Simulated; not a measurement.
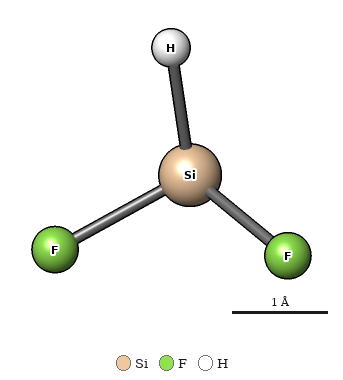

**Figure 1.** The structure as given in the input (ball-and-stick view, seen at a tilt). Bond lengths as drawn: F–Si 1.62 Å and H–Si 1.50 Å.

**Single-point calculation of SiHF2**

SiHF2, multiplicity 2, computed with PBE/def2-TZVP, UKS.

The geometry was optimised with B3LYP/def2-SVP.

Input:
```yaml
crystal:
  periodic: [false, false, false]
  atoms:
    - {symbol: Si, position_ang: [0.179484, -0.230629, 0.248435]}
    - {symbol: F, position_ang: [1.616749, -0.941662, -0.001404]}
    - {symbol: F, position_ang: [-0.941868, -1.403271, 0.214208]}
    - {symbol: H, position_ang: [0.190935, 0.353163, 1.632760]}
basis:
  gaussian: {orbitals: def2-TZVP}
magnetization: {spin_polarized: true, initial_magnetization: 1}
hamiltonian: {xc: {name: PBE}}
```

Command:
```bash
dft run molecule.yaml --threads 1 --pin off --max-ram 3480MiB --events-out events.jsonl --progress --plain --runs-dir runs
```

The program's output:
```
Functional definition: PBE
  name "PBE"
  parameter kappa = 0.804
  parameter beta = 0.06672455060314922
  exchange = pbe_x(kappa = kappa, mu = beta*pi^2/3)
  correlation = pbe_c(beta = beta)
608 factors; their error is unknown
mean field evaluation 1: about -13319.8678 eV, gradient 3.4e1 eV
mean field evaluation 2: about -13305.3684 eV, gradient 7.8e1 eV
mean field evaluation 4: about -13323.0127 eV, gradient 1.2e0 eV
mean field evaluation 8: about -13323.0130 eV, gradient 1.7e-2 eV
mean field -13323.01300834 eV, -489.6116973940 hartree, gradient 2.3e-5 eV, S^2 0.751739; 0 other end points of the search recorded, 0 dependent functions left out
reference -13323.01303958 eV, -489.6116985419 hartree; 17, 16 occupied and 88, 89 virtual orbitals, 608 factors
Total energy: -13323.01303958 eV, -489.6116985419 hartree
```

Results in brief:

- outcome: converged
- total energy: −489.611699 hartree
- basis functions: 105
- ⟨S²⟩: 0.752
- SCF solution under orbital rotations: stable
- hardware: 1 thread of Arm Neoverse V2, 24 GiB of memory available, shared host
- wall time: 2.2 s
- peak memory: 0.11 GiB
